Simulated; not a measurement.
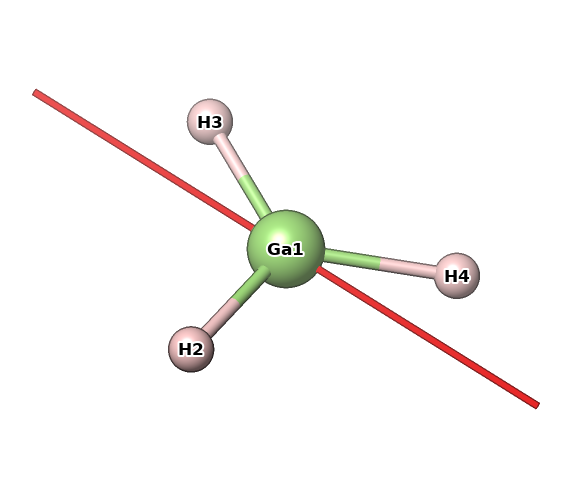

A line through the centre of mass is drawn in. Distant atoms are faded towards the background colour. The computed structure is the end point of a PBE0-D4/def2-TZVP optimisation.

Is the line a proper rotation axis of the structure, and of what order?

No. The point group is D3h, with 1 C3 axis, 3 C2 axes, 1 S3 axis and 4 mirror planes, and this line isn't one of its proper axes.

The PBE0-D4/def2-TZVP relaxation behind this (4 atoms in its input) took 2.4 s of wall time on 2 threads of Arm Neoverse V2. The host was shared with other jobs. The program was a development build.
